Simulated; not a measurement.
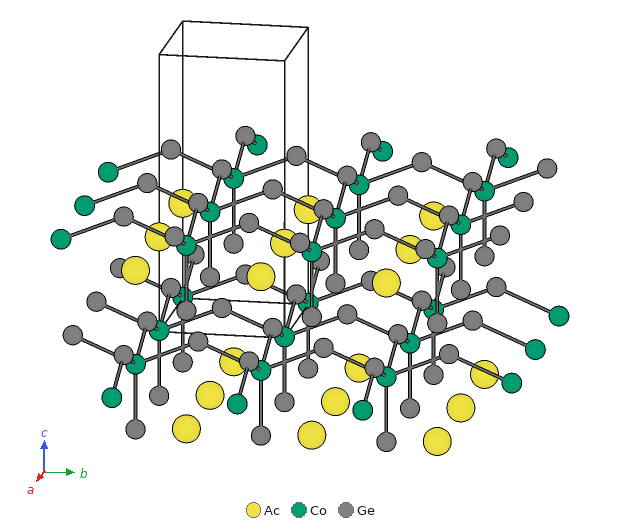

AcCoGe3 (space group I4mm, No. 107). Coordinates: coordinates from a relaxation at fixed volume with the program, DFT PBE, scalar-relativistic, plane waves, PAW; the starting structure was generated, so it need not be a known form of this composition.

Bonds are taken as Co–Ge below 2.7 Å; Ac is left out of the net, as the electropositive filling of the structure; no other contact counts. The graph is simplified in the usual way: terminal and isolated atoms are pruned, two-connected atoms become edges.

> What kind of net remains, and which atoms are its nodes?

A uninodal 4-connected, two-periodic (layers) net: Co is a 4-connected node. Ge(4b) becomes part of the edges. Ge(2a) drops out.

> Does the net have a name?

It is the sql net, known from the square lattice.

> How do the layers lie?

The layers lie parallel to (001).

> How many nodes does the smallest cycle have?

Four.

> Give the first ten terms of the coordination sequence (nodes one, two, three … edges away).

Co: 4, 8, 12, 16, 20, 24, 28, 32, 36, 40.

Cost: the PBE fixed-volume relaxation behind this (5 atoms in its input) took 4.5 min (wall time) on 4 threads of Arm Neoverse N1, with a peak memory of 1.7 GiB. The host was shared with other jobs. The program was a development build.
